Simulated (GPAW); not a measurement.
**A W chain with an N atom bridging one bond: relaxation, then transmission at several levels**

Aim: the conductance of a W chain with an N atom bridging one bond after relaxation, and whether geometry, basis or functional moves it most.

Program: GPAW 26.7.0. Level of theory: GPAW LCAO, PAW setups; relaxation of the junction within the symmetry of its start, lead ends held, in the first sound run; inputs show where later runs differ. Results are calculated unless marked as measured.

## (1) Set-up

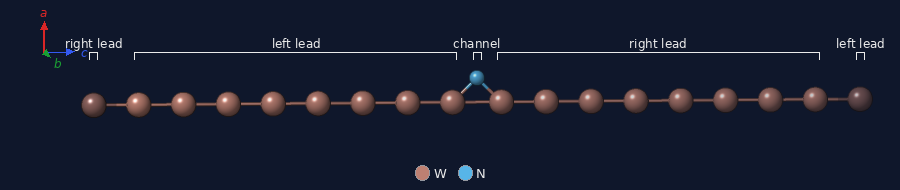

Start, viewed from the side, with the c axis across the page; tungsten pink, nitrogen blue. Some periodic images of atoms are drawn too.

The cell holds 17 atoms: 16 W and 1 N. Cell: a = 9.000 Å, b = 9.000 Å, c = 36.200 Å, α = 90.0°, β = 90.0°, γ = 90.0°. Regions: left lead, 8 atoms (8 W); channel, 1 atom (1 N); right lead, 8 atoms (8 W). Vacuum lies along a and b. The structure is stacked along c, and the current runs across the ab planes.

## (2) Relaxation

Transmission follows bond lengths closely, so the atoms between the held lead ends are relaxed first, within whatever symmetry the start has.

Input file run.py:

```python
import json
from ase import Atoms
from ase.constraints import FixAtoms
from ase.optimize import BFGS
from gpaw import GPAW, FermiDirac

device = Atoms(
    ['W', 'W', 'W', 'W', 'W', 'W', 'W', 'W', 'N', 'W', 'W', 'W', 'W', 'W', 'W', 'W', 'W'],
    positions=[
        [4.50000, 4.50000, 1.12500],
        [4.50000, 4.50000, 3.37500],
        [4.50000, 4.50000, 5.62500],
        [4.50000, 4.50000, 7.87500],
        [4.50000, 4.50000, 10.12500],
        [4.50000, 4.50000, 12.37500],
        [4.50000, 4.50000, 14.62500],
        [4.50000, 4.50000, 16.87500],
        [5.71279, 4.50000, 18.10000],
        [4.50000, 4.50000, 19.32500],
        [4.50000, 4.50000, 21.57500],
        [4.50000, 4.50000, 23.82500],
        [4.50000, 4.50000, 26.07500],
        [4.50000, 4.50000, 28.32500],
        [4.50000, 4.50000, 30.57500],
        [4.50000, 4.50000, 32.82500],
        [4.50000, 4.50000, 35.07500]],
    cell=[[9.0, 0.0, 0.0], [0.0, 9.0, 0.0], [0.0, 0.0, 36.2]],
    pbc=True)

device.set_constraint(FixAtoms([0, 1, 2, 3, 4, 5, 6, 10, 11, 12, 13, 14, 15, 16]))
device.calc = GPAW(mode='lcao', basis='dzp', xc='PBE', h=0.18,
                   kpts={'size': (1, 1, 2), 'gamma': True},
                   symmetry={'tolerance': 1e-3, 'extra_ids': [1, 1, 1, 1, 1, 1, 1, 0, 0, 0, 1, 1, 1, 1, 1, 1, 1]},
                   occupations=FermiDirac(0.1), maxiter=250,
                   mixer=dict(beta=0.1, nmaxold=8, weight=100.0),
                   convergence=dict(density=0.0001), txt='relax.txt')
path = []
opt = BFGS(device, maxstep=0.15)
opt.attach(lambda: path.append((device.get_potential_energy(), device.positions.tolist(), device.get_forces().tolist())))
relaxed = bool(opt.run(fmax=0.05, steps=50))
json.dump(dict(relaxed=relaxed, path=path, positions=device.positions.tolist(), moments=device.get_magnetic_moments().tolist(),
               forces=device.get_forces(apply_constraint=False).tolist()), open('result.json', 'w'))
```

Command:

```console
> OMP_NUM_THREADS=1 OPENBLAS_NUM_THREADS=1 python run.py
```

The program printed:

```text
Step          Energy          fmax
BFGS:    0      -92.982830        9.485773
BFGS:    1      -93.912486        2.343482
BFGS:    2      -94.017994        1.482569
BFGS:    3      -94.140840        0.635381
BFGS:    4      -94.174774        0.373832
BFGS:    5      -94.179522        0.262411
BFGS:    6      -94.183545        0.437869
BFGS:    7      -94.193835        0.783497
BFGS:    8      -94.216492        1.273416
BFGS:    9      -94.287156        2.398146
BFGS:   10      -94.327693        3.370723
BFGS:   11      -94.353679        3.544831
BFGS:   12      -94.456411        3.880822
BFGS:   13      -94.589276        3.886922
BFGS:   14      -94.751188        3.399801
BFGS:   15      -94.928450        2.306139
[...]
BFGS:   27      -95.684590        1.466499
BFGS:   28      -95.739745        1.423309
BFGS:   29      -95.805806        1.164886
BFGS:   30      -95.851865        0.883612
BFGS:   31      -95.871382        0.645131
BFGS:   32      -95.874252        0.300407
BFGS:   33      -95.886896        0.078466
BFGS:   34      -95.887658        0.005172
```

It took 76 min on 1 thread of Arm Neoverse V1, shared host; peak memory 1.9 GiB.

Step by step (22 of 35):

```tsv
step	energy less that of the first step (eV)	largest force (eV/Å)
1	0.0000	9.4858
3	-1.0262	1.4826
4	-1.1333	0.6354
6	-1.1666	0.2624
7	-1.1705	0.4379
9	-1.2034	1.2734
11	-1.3244	3.3707
12	-1.3522	3.5448
14	-1.6011	3.8869
16	-1.9469	2.3061
17	-2.0589	0.7700
19	-2.1006	0.4491
20	-2.1164	0.2501
22	-2.2038	0.8396
24	-2.3240	0.9410
25	-2.4109	1.0279
27	-2.6120	1.3335
29	-2.7520	1.4233
30	-2.8244	1.1649
32	-2.8961	0.6451
33	-2.8981	0.3004
35	-2.9099	0.0052
```

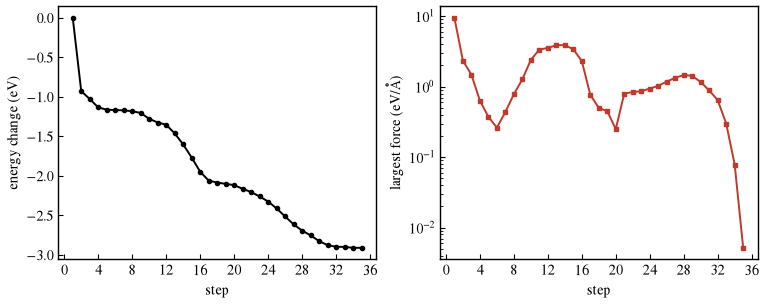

Energy and largest force along the relaxation.

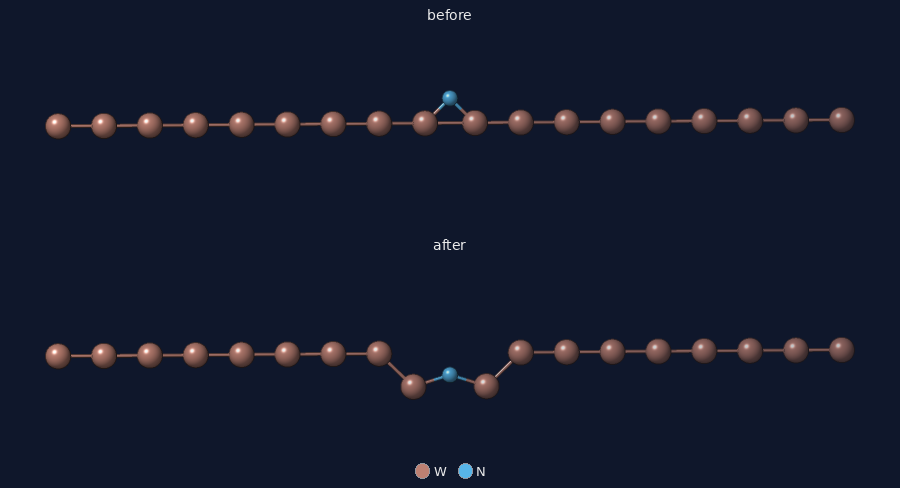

The structure before and after the relaxation, drawn at the same scale.

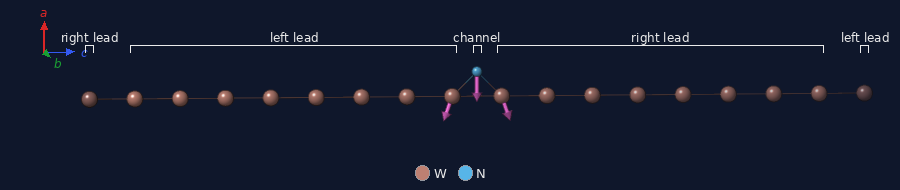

Displacements in the relaxation, scaled; the longest in the cell stands for 2.28 Å. Some periodic images of atoms are drawn too.

The atoms that moved most (Å):

```tsv
atom	dx	dy	dz	length
N9	-2.281	0.000	0.000	2.281
W8	-1.634	0.000	-0.570	1.730
W10	-1.634	0.000	0.570	1.730
```

The relaxation lowered the energy of the cell by 2.91 eV (energies extrapolated to zero smearing; the optimiser's log prints free energies). The largest force left on a free atom is 0.0052 eV/Å.

## (3) GPAW, dzp

The script solves lead and junction separately, takes H and S in the orbital basis, and joins semi-infinite leads through their self-energies; the dzp basis is the working standard.

This step: GPAW LCAO, PAW setups; Landauer transmission from Green's functions with principal layers (ASE), zero bias (GPAW 26.7.0).

Input file run.py:

```python
import json
import numpy as np
from ase import Atoms
from ase.transport.calculators import TransportCalculator
from gpaw import GPAW, FermiDirac
from gpaw.lcao.tools import get_lcao_hamiltonian
from scipy.linalg import eigh

# The junction with lead layers at both ends, along the third cell vector
device = Atoms(
    ['W', 'W', 'W', 'W', 'W', 'W', 'W', 'W', 'N', 'W', 'W', 'W', 'W', 'W', 'W', 'W', 'W'],
    positions=[
        [4.50000, 4.50000, 1.12500],
        [4.50000, 4.50000, 3.37500],
        [4.50000, 4.50000, 5.62500],
        [4.50000, 4.50000, 7.87500],
        [4.50000, 4.50000, 10.12500],
        [4.50000, 4.50000, 12.37500],
        [4.50000, 4.50000, 14.62500],
        [2.86643, 4.50000, 16.30473],
        [3.43221, 4.50000, 18.10000],
        [2.86643, 4.50000, 19.89527],
        [4.50000, 4.50000, 21.57500],
        [4.50000, 4.50000, 23.82500],
        [4.50000, 4.50000, 26.07500],
        [4.50000, 4.50000, 28.32500],
        [4.50000, 4.50000, 30.57500],
        [4.50000, 4.50000, 32.82500],
        [4.50000, 4.50000, 35.07500]],
    cell=[[9.0, 0.0, 0.0], [0.0, 9.0, 0.0], [0.0, 0.0, 36.2]],
    pbc=True)

# One principal layer of the lead: the first 5 atoms of the device
lead = Atoms(
    ['W', 'W', 'W', 'W', 'W'],
    positions=[
        [4.50000, 4.50000, 1.12500],
        [4.50000, 4.50000, 3.37500],
        [4.50000, 4.50000, 5.62500],
        [4.50000, 4.50000, 7.87500],
        [4.50000, 4.50000, 10.12500]],
    cell=[[9.0, 0.0, 0.0], [0.0, 9.0, 0.0], [0.0, 0.0, 11.25]],
    pbc=True)

settings = dict(mode='lcao', basis='dzp', xc='PBE', h=0.18,
                occupations=FermiDirac(0.1), maxiter=250,
                mixer=dict(beta=0.1, nmaxold=8, weight=100.0),
                convergence=dict(density=0.0001))
energies = np.arange(-2, 2 + 1e-9, 0.025)
eta = 0.0001
n1, n2 = 1, 1
# k and -k transmit alike, so half of the mesh across the current serves
mesh = [(i, j) for i in range(n1) for j in range(n2) if (i, j) <= (-i % n1, -j % n2)]
weights = np.array([1 if (i, j) == (-i % n1, -j % n2) else 2 for i, j in mesh]) / (n1 * n2)

# [... helper functions left out ...]
fermi_lead = ground_state(lead, (1, 1, 10), 'lead.txt')
fermi_device = ground_state(device, (1, 1, 2), 'device.txt')
# [... loop over the mesh left out, but for ...]
        # Shift the lead onto the potential of the device's first layer
        shift = ((H[:, 0, 0] - H0[:, 0, 0]) / S0[0, 0]).real.mean()
# [...]
kT = 8.617333e-5 * 300
bias = [0.1, 0.2, 0.5, 1.0, 1.5, 2.0]
# [... integrals and printing left out ...]
```

The program printed:

```text
basis functions: device 477, principal layer 145
Fermi level: lead -2.6611 eV, device -2.5583 eV; lead shifted by -0.0002 eV
largest coupling past the next layer 7.88e-06 eV, largest misfit of the first layer 0.078 eV
  E-E_F (eV)   T (one spin)  [channel counts left out]
    -2.000    4.5441e-01
    -1.975    4.5832e-01
    -1.950    4.6289e-01
    -1.925    4.6826e-01
    -1.900    4.7453e-01
    -1.875    4.8180e-01
    -1.850    4.9012e-01
    -1.825    4.9954e-01
    -1.800    5.1008e-01
    -1.775    5.2178e-01
    -1.750    5.3466e-01
    -1.725    5.4877e-01
    -1.700    5.6408e-01
    -1.675    5.8076e-01
    -1.650    5.9868e-01
    -1.625    6.1802e-01
[...]
1.825    2.4419e+00
     1.850    1.9750e+00
     1.875    6.5823e-01
     1.900    7.3663e-01
     1.925    7.8222e-01
     1.950    8.3068e-01
     1.975    1.0051e+00
     2.000    9.5585e-01
conductance at 300 K: 1.7848 G0 a cell; thermopower -8.016 uV/K
current from the zero-bias T(E) at 0.1 V: 13.785 uA
current from the zero-bias T(E) at 0.2 V: 27.323 uA
current from the zero-bias T(E) at 0.5 V: 64.943 uA
current from the zero-bias T(E) at 1.0 V: 119.26 uA
current from the zero-bias T(E) at 1.5 V: 174.21 uA
current from the zero-bias T(E) at 2.0 V: 235.69 uA
```

Run time: 5.5 min. Hardware: 1 thread; peak memory 2.1 GiB.

This step gave:

- conductance: 1.785 G₀
- largest coupling past the next principal layer: 7.88e-6 eV
- largest misfit of the first principal layer: 0.07800 eV
- shift that aligns the lead: -1.93e-4 eV
- basis functions of the junction: 477
- basis functions of a principal layer: 145
- transmission at the Fermi level (one spin): 1.801

One spin. The transmission, zone mean by energy, zero at the Fermi level:

```tsv
energy (eV)	transmission, zone mean
-2.000	0.454
-1.800	0.510
-1.600	0.639
-1.400	0.872
-1.200	1.21
-1.075	1.31
-1.000	1.26
-0.800	0.988
-0.600	0.987
-0.400	1.03
-0.200	1.30
0.000	1.80
0.100	1.92
0.200	1.87
0.400	1.70
0.600	1.78
0.800	2.03
0.975	2.14
1.000	2.14
1.200	2.03
1.400	1.87
1.600	1.86
1.800	2.42
1.825	2.44
2.000	0.956
```

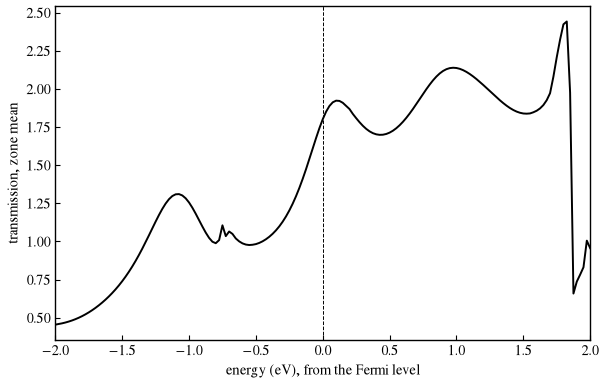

Transmission, zone mean against energy.

Not self-consistent under bias; the bias window is split evenly. The current through one cell, from the zero-bias transmission by bias:

```tsv
bias (V)	current through one cell, from the zero-bias transmission (μA)
0.100	13.8
0.200	27.3
0.500	64.9
1.000	119
1.500	174
2.000	236
```

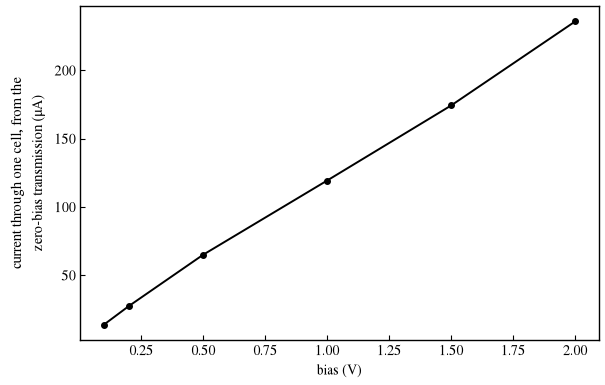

Current through one cell, from the zero-bias transmission against bias.

Table of transmission of the three most open eigenchannels by energy, zero at the Fermi level:

```tsv
energy (eV)	channel 1	channel 2	channel 3
-2.000	0.398	0.0345	0.0215
-1.800	0.442	0.0378	0.0294
-1.600	0.553	0.0455	0.0345
-1.400	0.740	0.0617	0.0357
-1.200	0.964	0.129	0.0846
-1.000	0.901	0.207	0.114
-0.800	0.625	0.209	0.128
-0.600	0.670	0.164	0.121
-0.400	0.638	0.226	0.129
-0.200	0.662	0.450	0.135
0.000	0.898	0.703	0.130
0.200	0.916	0.747	0.104
0.400	0.791	0.686	0.133
0.600	0.798	0.699	0.216
0.800	0.891	0.708	0.375
1.000	0.998	0.609	0.494
1.200	0.910	0.793	0.300
1.400	0.911	0.724	0.226
1.600	0.977	0.604	0.269
1.800	0.993	0.884	0.543
2.000	0.830	0.126	6.8e-6
```

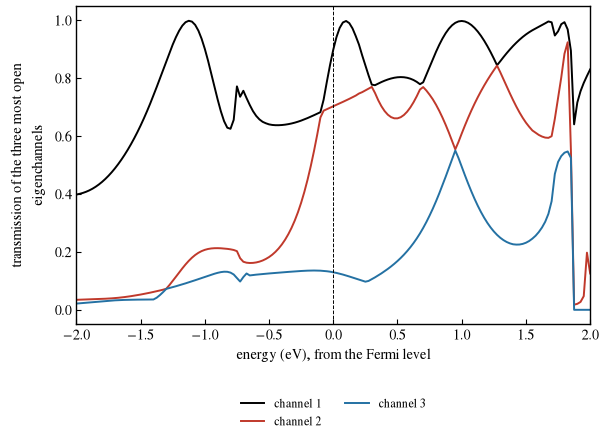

Transmission of the three most open eigenchannels against energy.

Couplings past the next layer reach 7.9e-6 eV, small enough to drop; the matrix elements of the cell's first layer differ from the bulk lead's by up to 0.078 eV. That layer keeps its own values in the calculation, and only beyond it is the lead taken as perfect. The Fermi levels of lead and junction count from different zeros of potential, one for each periodic cell; with both set to zero, the small remaining shift is what aligns them. Without spin-orbit coupling, which is large for these atoms, channel counts and T are those of the scalar-relativistic bands. By hand: G = 1.785 × 77.48 μS = 138 μS, a resistance of 7.23 kΩ; at 0.1 V a linear junction would pass 13.8 μA, and the integral over the bias window gives 13.8 μA.

## (4) GPAW, szp: basis = "szp(dzp)"

The second zeta is dropped, the polarisation orbitals stay.

run.py, as its differences from that of step 3:

```diff
@@ -44,3 +44,3 @@
 
-settings = dict(mode='lcao', basis='dzp', xc='PBE', h=0.18,
+settings = dict(mode='lcao', basis='szp(dzp)', xc='PBE', h=0.18,
                 occupations=FermiDirac(0.1), maxiter=250,
```

The program printed:

```text
basis functions: device 265, principal layer 80
Fermi level: lead -2.6335 eV, device -2.5416 eV; lead shifted by -0.0033 eV
largest coupling past the next layer 7.88e-06 eV, largest misfit of the first layer 0.079 eV
  E-E_F (eV)   T (one spin)  [channel counts left out]
    -2.000    4.9965e-01
    -1.975    5.0211e-01
    -1.950    5.0554e-01
    -1.925    5.1002e-01
    -1.900    5.1559e-01
    -1.875    5.2225e-01
    -1.850    5.3004e-01
    -1.825    5.3894e-01
    -1.800    5.4897e-01
    -1.775    5.6013e-01
    -1.750    5.7244e-01
    -1.725    5.8642e-01
    -1.700    6.0089e-01
    -1.675    6.1698e-01
    -1.650    6.3445e-01
    -1.625    6.5337e-01
[...]
1.825    2.2204e+00
     1.850    4.2972e-01
     1.875    6.4805e-01
     1.900    7.1842e-01
     1.925    7.6295e-01
     1.950    8.0356e-01
     1.975    8.6276e-01
     2.000    1.2010e+00
conductance at 300 K: 1.7843 G0 a cell; thermopower -6.552 uV/K
current from the zero-bias T(E) at 0.1 V: 13.764 uA
current from the zero-bias T(E) at 0.2 V: 27.19 uA
current from the zero-bias T(E) at 0.5 V: 63.7 uA
current from the zero-bias T(E) at 1.0 V: 115.49 uA
current from the zero-bias T(E) at 1.5 V: 168.93 uA
current from the zero-bias T(E) at 2.0 V: 228.02 uA
```

Run time: 3.1 min. Hardware: 1 thread; peak memory 2 GiB.

This step gave:

```
conductance                                 : 1.784 G₀
largest misfit of the first principal layer : 0.07909 eV
shift that aligns the lead                  : -0.003296 eV
basis functions of the junction             : 265
basis functions of a principal layer        : 80
transmission at the Fermi level (one spin)  : 1.807
```

One spin. Transmission, zone mean against energy, zero at the Fermi level:

```tsv
energy (eV)	transmission, zone mean
-2.0000	0.500
-1.7500	0.572
-1.5000	0.774
-1.2500	1.17
-1.1000	1.31
-1.0000	1.22
-0.7500	0.948
-0.5000	0.985
-0.2500	1.20
0.0000	1.81
0.0750	1.87
0.2500	1.68
0.5000	1.60
0.7500	1.88
1.0000	2.08
1.2500	1.95
1.5000	1.82
1.7500	2.14
1.8000	2.41
2.0000	1.20
```

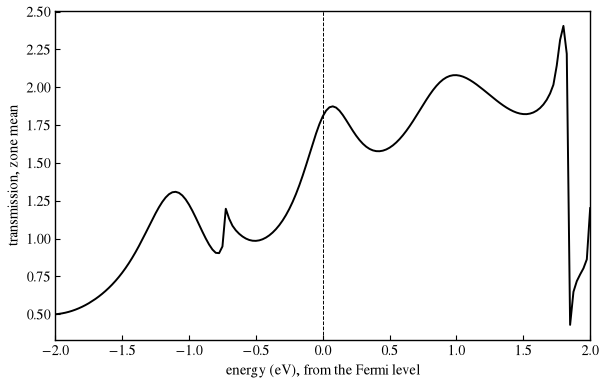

Transmission, zone mean against energy.

Not self-consistent under bias; the bias window is split evenly. Table of current through one cell, from the zero-bias transmission by bias:

```tsv
bias (V)	current through one cell, from the zero-bias transmission (μA)
0.100	13.8
0.200	27.2
0.500	63.7
1.000	115
1.500	169
2.000	228
```

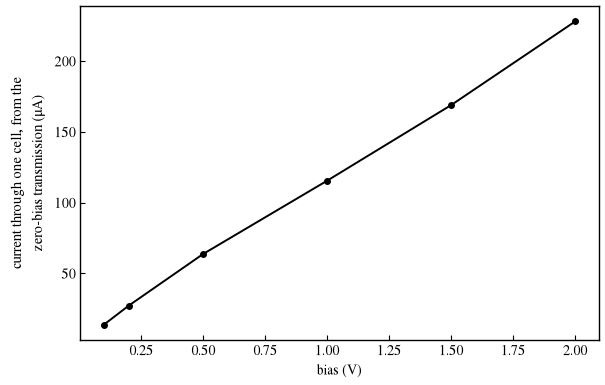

Current through one cell, from the zero-bias transmission against bias.

Transmission of the three most open eigenchannels against energy, zero at the Fermi level:

```tsv
energy (eV)	channel 1	channel 2	channel 3
-2.0000	0.448	0.0341	0.0168
-1.7500	0.505	0.0399	0.0243
-1.5000	0.670	0.0494	0.0308
-1.2500	0.935	0.129	0.0692
-1.0000	0.878	0.214	0.0999
-0.7500	0.613	0.198	0.115
-0.5000	0.648	0.184	0.120
-0.2500	0.640	0.388	0.126
0.0000	0.945	0.679	0.122
0.2500	0.761	0.733	0.0925
0.5000	0.785	0.592	0.149
0.7500	0.802	0.722	0.304
1.0000	0.997	0.600	0.450
1.2500	0.888	0.818	0.224
1.5000	0.935	0.699	0.180
1.7500	0.954	0.830	0.357
2.0000	0.815	0.386	1.7e-8
```

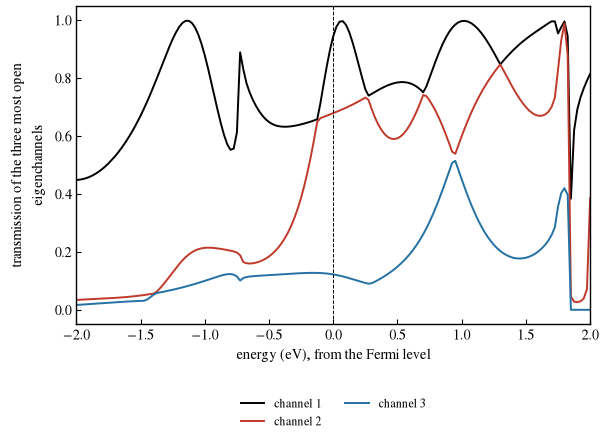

Transmission of the three most open eigenchannels, plotted against energy.

The conductance equals that of the dzp run to 0.2 %.

[end of part 1 of 2]

[Logs are printed without paths, hosts, clocks, repeated set-up lines and the standing remarks that a program may print on its own settings, such as how far it seeks lower states.]

[Hosts, paths, dates, database ids (printed as entryN), source tags and the programs' standing remarks are cut or masked in the printed files.]
